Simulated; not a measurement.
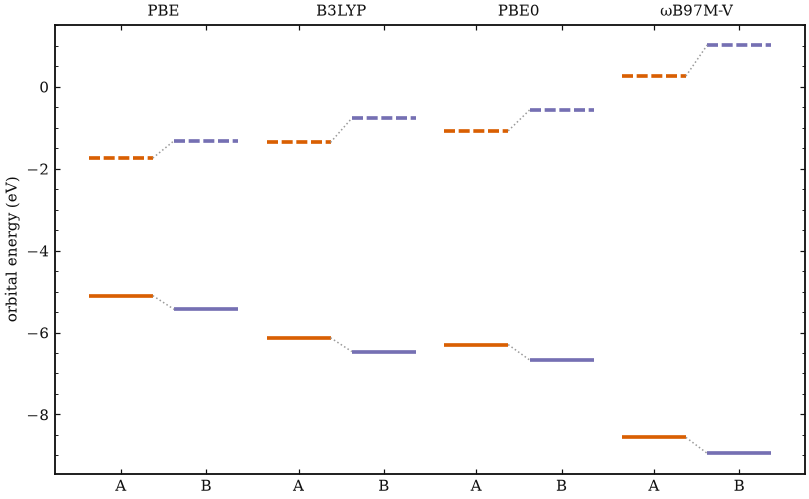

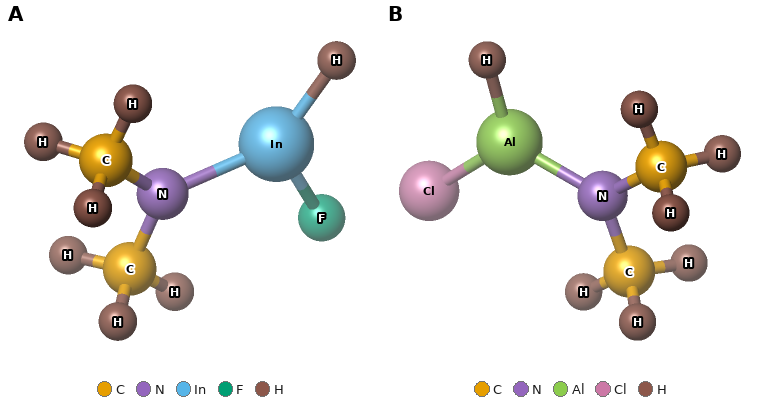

One change: A, C₂H₇FInN (SMILES C[N](C)[InH][F]), becomes B, C₂H₇AlClN (SMILES C[N](C)[AlH][Cl]). InHF (bound through In) on N is replaced by AlHCl (bound through Al). HOMO (solid) and LUMO (dashed) computed in def2-TZVPP at PBE0-D4/def2-TZVP geometries, both minima by their frequencies, gas phase. Empty levels above zero depend strongly on the basis.

Question: What does the change do to HOMO and LUMO?

Answer: PBE: the HOMO falls by 0.33 eV, the LUMO rises by 0.42 eV, and the separation goes from 3.36 to 4.12 eV. B3LYP: the HOMO falls by 0.34 eV, the LUMO rises by 0.59 eV, and the separation goes from 4.77 to 5.70 eV. PBE0: the HOMO falls by 0.37 eV, the LUMO rises by 0.51 eV, and the separation goes from 5.22 to 6.10 eV. ωB97M-V: the HOMO falls by 0.39 eV, the LUMO rises by 0.76 eV, and the separation goes from 8.82 to 9.97 eV.

Question: Do the functionals agree on the effect?

Answer: They agree on the direction for both levels; the HOMO shift lies between −0.39 and −0.33 eV and the LUMO shift between 0.42 and 0.76 eV, while the separations themselves differ by up to 5.9 eV between functionals.

Note: core potentials past krypton; spin-orbit coupling is left out, and with In it can shift these values; one conformer of each flexible molecule.
